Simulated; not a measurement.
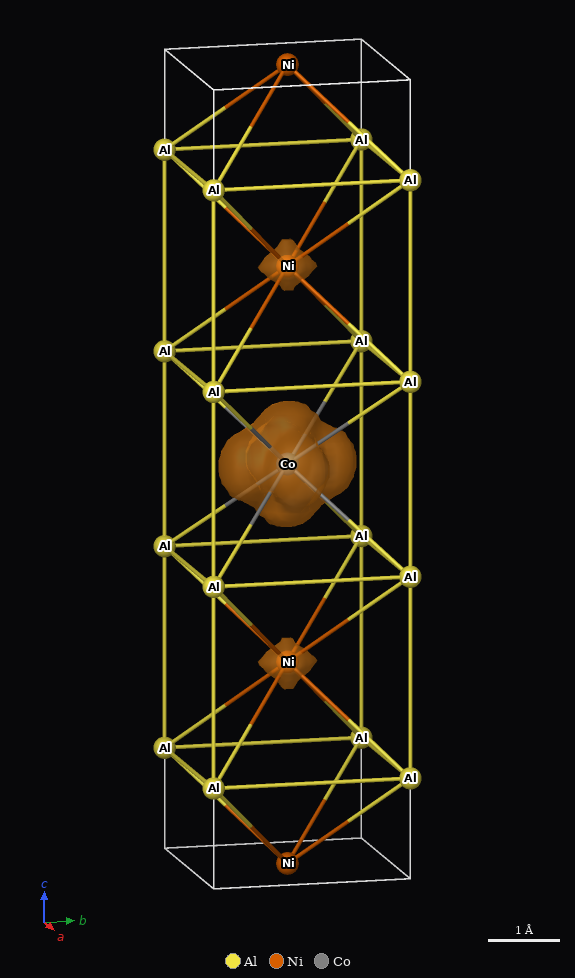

The picture shows: Al$_{4}$CoNi$_{3}$. Isosurface of the spin density (up minus down) at +0.02 e/Å³ (orange), seen slightly off an axis. Sticks mark near contacts.

Space group P4/mmm; a structure generated by program, which may or may not match a known phase; spin-polarised.

Method: DFT PBE, scalar-relativistic, plane waves, PAW.

In a PAW calculation such maps are meaningful between the atoms, not at the nuclei.

```
CELL_PARAMETERS angstrom
2.87750 0.00000 0.00000
0.00000 2.87750 0.00000
0.00000 0.00000 11.59042
ATOMIC_POSITIONS crystal
Al 0.00000 0.00000 0.62201
Al 0.00000 0.00000 0.87434
Al 0.00000 0.00000 0.12566
Al 0.00000 0.00000 0.37799
Ni 0.50000 0.50000 0.74768
Ni 0.50000 0.50000 0.00000
Ni 0.50000 0.50000 0.25233
Co 0.50000 0.50000 0.50000
```

**Which atoms carry the moments, and with what signs?**

The largest spin moments sit on Co: +0.3 μB in one cell of 8 atoms: parallel main moments, as they must be, since the calculation's own cell holds one magnetic site. The cell of the calculation (8 atoms) carries 0.3 μB of net spin moment.

Run time: the PBE cell relaxation behind this (8 atoms in its input) took 81 s of wall time on 4 threads of Intel Xeon Platinum 8259CL (Skylake/Cascade Lake), with a peak memory of 1.1 GiB. The host was shared, so the time is rough. The program was a development build.
